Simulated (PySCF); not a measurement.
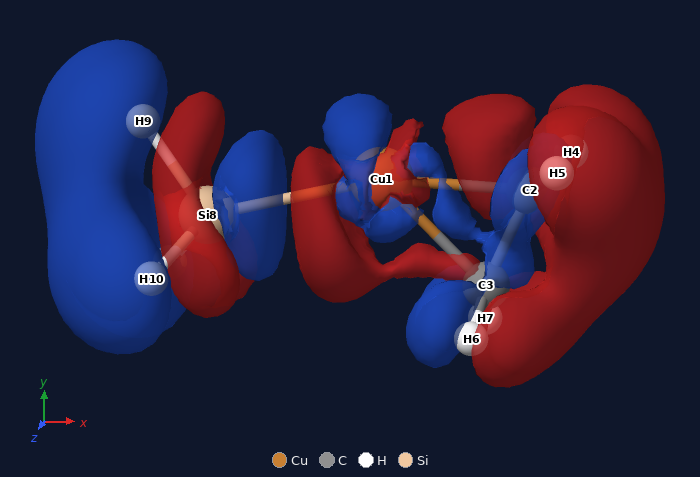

Figure 1: Cu(C2H4)(SiH3) (C$_{2}$H$_{7}$CuSi). Change of the electron density in a uniform field of 0.10 V/Å, surfaces at ±0.0005 e/Å³ (blue: gain, red: loss).

Method: PBE0/def2-SVPD; geometry: GFN2-xTB; program: PySCF. This is a single-reference result, which may miss multireference character in this system. No frequency check shows the geometry to be a minimum. GFN2-xTB bond lengths at metals and heavier atoms can be off by up to 0.1 Å and shapes distorted, which carries into these values.

### Along which Cartesian direction does the field point?

Along +x: electrons gather on the −x side, against the field.

### What dipole is induced, and what polarisability does it imply?

The induced dipole is 0.57 D (along the field); α along this axis, from the fields in both directions, is 113 bohr³ (16.7 Å³).

### Which atoms gain and lose the most charge?

Electrons gather most on H9 (Hirshfeld charge changes by −0.005 e) and leave C2 most (+0.006 e); 0.036 electrons are displaced in all.

Cost of the run: 58 s on 1 thread of Arm Neoverse V2, on a shared host, peak memory 0.75 GiB.
